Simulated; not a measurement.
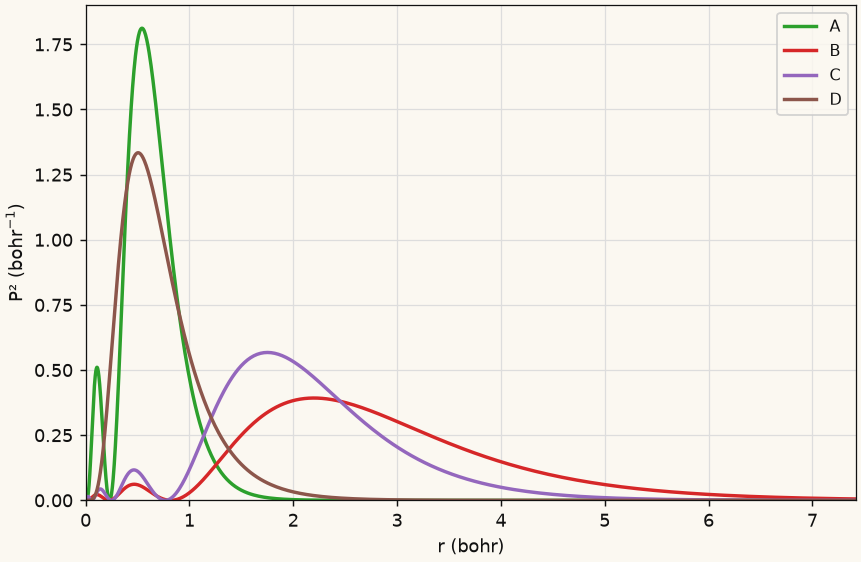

Atomic germanium (Ge); electrons: [Ar] 3d10 4s2 4p2 (both spins equally filled). Level of theory: scalar-relativistic Kohn-Sham, r2SCAN, spin-polarised, spherical densities, finite nucleus. Computed with the in-house radial solver.

The plot shows the radial probability densities P² of 3p, 3d, 4p and 4s.

Which curve belongs to which orbital?

A is 3p; B is 4p; C is 4s; D is 3d. 3p: outer maximum at 0.543 bohr, ⟨r⟩ = 0.646 bohr, 1 node, eigenvalue −119.0 eV; 3d: outer maximum at 0.506 bohr, ⟨r⟩ = 0.735 bohr, 0 nodes, eigenvalue −30.1 eV; 4s: outer maximum at 1.75 bohr, ⟨r⟩ = 2.14 bohr, 3 nodes, eigenvalue −12.1 eV; 4p: outer maximum at 2.20 bohr, ⟨r⟩ = 2.85 bohr, 2 nodes, eigenvalue −3.96 eV.

Timing: the run behind this needed 0.18 s on one thread (processor not recorded).
